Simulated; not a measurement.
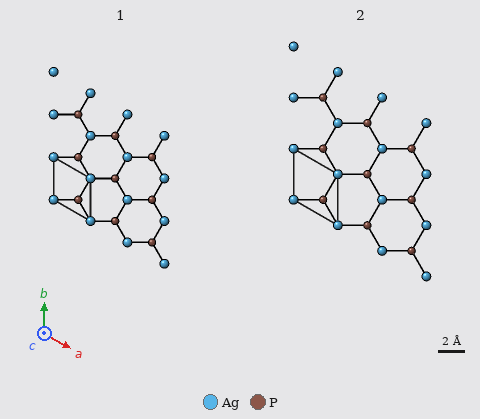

Two geometries of a crystal of AgP (built on the tungsten carbide_187 type) (coarse preliminary run), drawn at one scale. One is the start of a relaxation, the other its converged end. A ball-and-stick model of the cell of the calculation, repeated 3 × 3 × 1 with one cell outlined, seen along the c axis.

Theory: DFT PBE, scalar-relativistic, plane waves, PAW. Settings: plane-wave cutoff 420 eV; k-point mesh 6 × 6 × 6; occupations gaussian; smearing width 0.1 eV; no spin polarisation; cell and atoms relaxed; force threshold 0.04 eV/Å; at most 70 steps.

### Which geometry has the lower energy?

Structure 2 is the relaxed one. Case: tungsten carbide type (P-6m2, No. 187). No atom moves by more than 0.005 Å relative to the cell. The drawn cell changes as follows: a = b 3.401 → 4.076 Å (+19.9 %), c 3.317 → 2.689 Å (−18.9 %); the volume changes by +16.5 %. Among the contacts that change: P–P 3.317 → 2.689 Å, Ag–Ag 3.317 → 2.689 Å, Ag–P 2.570 → 2.710 Å. Among the angles between lasting bonds that change: P–Ag–P 80.4° → 59.5°, Ag–P–Ag 80.4° → 59.5°, Ag–P–Ag 82.8° → 97.5°. The space group stays P-6m2 (No. 187). After 9 accepted moves (11 points after the start) the energy has fallen by 0.543 eV per cell of the calculation. All forces vanish by symmetry, so only the cell relaxes. The pressure goes from 11.85 to 0.05 GPa. The SCF was repeated twice at an unchanged geometry on a basis and grid sized afresh for the cell, which shifted the energy by 39.0 meV per cell of the calculation at most.

The PBE cell relaxation behind this (2 atoms in its input) took 24 s (wall time) on one thread of Arm Neoverse V1, with a peak memory of 0.3 GiB. The command was `dft run input.yaml --threads 1 --pin off --max-ram 2560MiB --backend cpu --events-out ev --progress --plain --runs-dir out`. The host was shared with other jobs. The program was a development build.
